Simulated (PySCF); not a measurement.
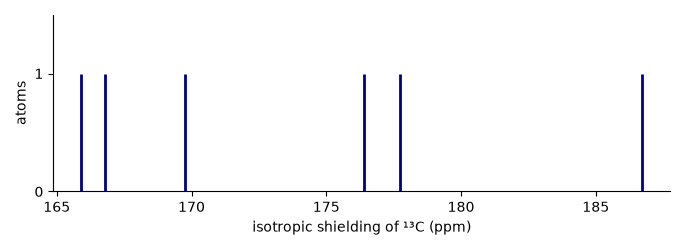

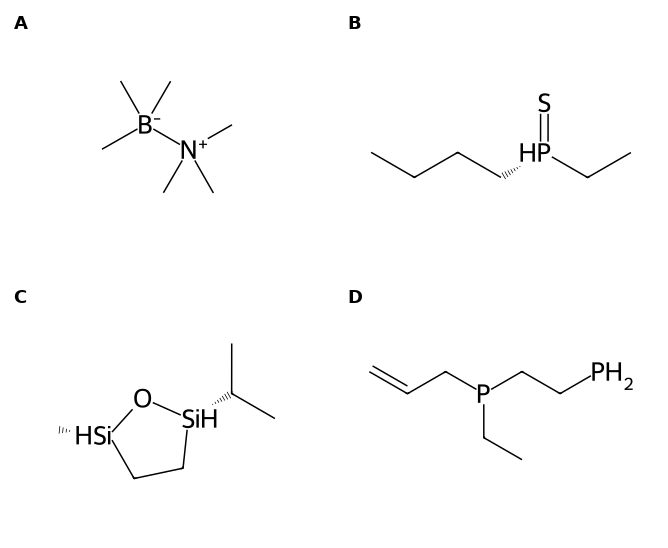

The sticks are computed shieldings of one of the molecules, for one fixed geometry (GFN2-xTB) with near-equal lines merged to their mean. Low shielding means a high chemical shift. Method: GIAO PBE0/pcSseg-1 NMR shielding, non-relativistic, gas phase (PySCF 2.14.0).

Question: Which molecule gives this pattern?

Answer: C, `CC(C)[Si@@H]1CC[Si@H](C)O1`. Its 6 C atoms give lines at 165.9, 166.8, 169.8, 176.4, 177.7, 186.7 ppm.

The geometry is semi-empirical. Around P, Si such bond lengths and angles can be off by a tenth of an ångström or more and by several degrees, and values that hang on the shape move with them.

Time and hardware: 4 timed runs behind this (PBE0/pcSseg-1 NMR shielding; inputs of 23 to 26 atoms) took 41 to 71 s of wall time each, on one thread (processor not recorded).
